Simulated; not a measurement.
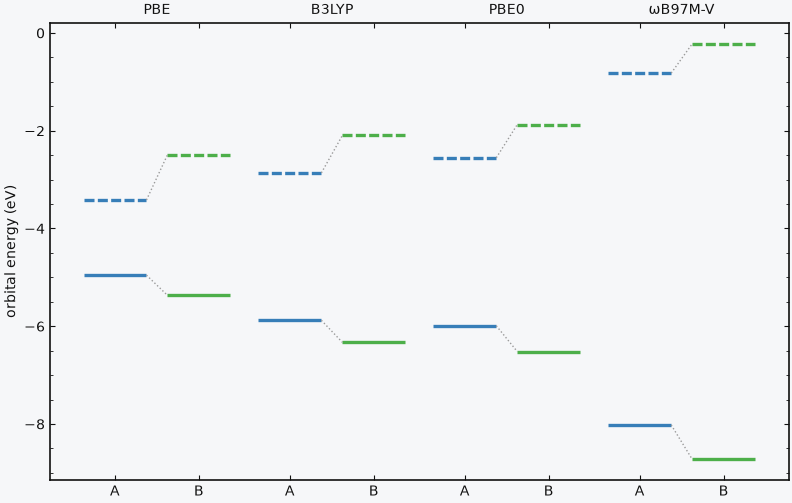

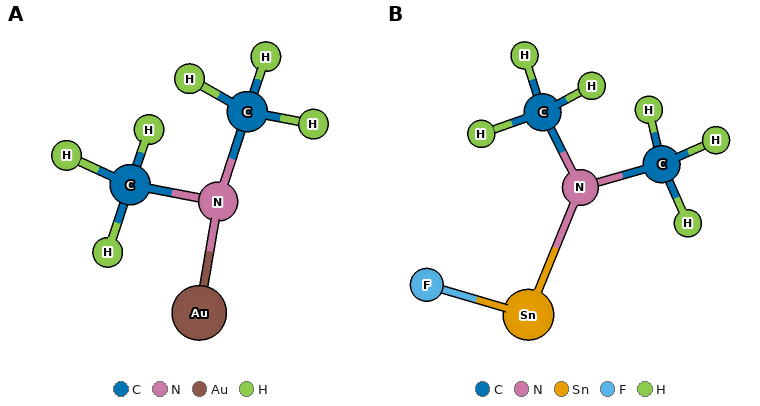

One change: A, C₂H₆AuN (SMILES C[N](C)[Au]), becomes B, C₂H₆FNSn (SMILES C[N](C)[Sn][F]). Au on N is replaced by SnF (bound through Sn). HOMO (solid) and LUMO (dashed) computed in def2-TZVPP at PBE0-D4/def2-TZVP geometries, both minima by their frequencies, gas phase.

### What does the change do to HOMO and LUMO?

PBE: the HOMO falls by 0.41 eV, the LUMO rises by 0.92 eV, and the separation goes from 1.54 to 2.87 eV. B3LYP: the HOMO falls by 0.45 eV, the LUMO rises by 0.77 eV, and the separation goes from 3.02 to 4.23 eV. PBE0: the HOMO falls by 0.53 eV, the LUMO rises by 0.68 eV, and the separation goes from 3.44 to 4.65 eV. ωB97M-V: the HOMO falls by 0.70 eV, the LUMO rises by 0.60 eV, and the separation goes from 7.20 to 8.50 eV.

### Do the functionals agree on the effect?

They agree on the direction for both levels; the HOMO shift lies between −0.70 and −0.41 eV and the LUMO shift between 0.60 and 0.92 eV, while the separations themselves differ by up to 5.7 eV between functionals.

Known limits of this run: core potentials past krypton; spin-orbit coupling is left out, and with Sn and Au it can shift these values; one conformer of each flexible molecule.
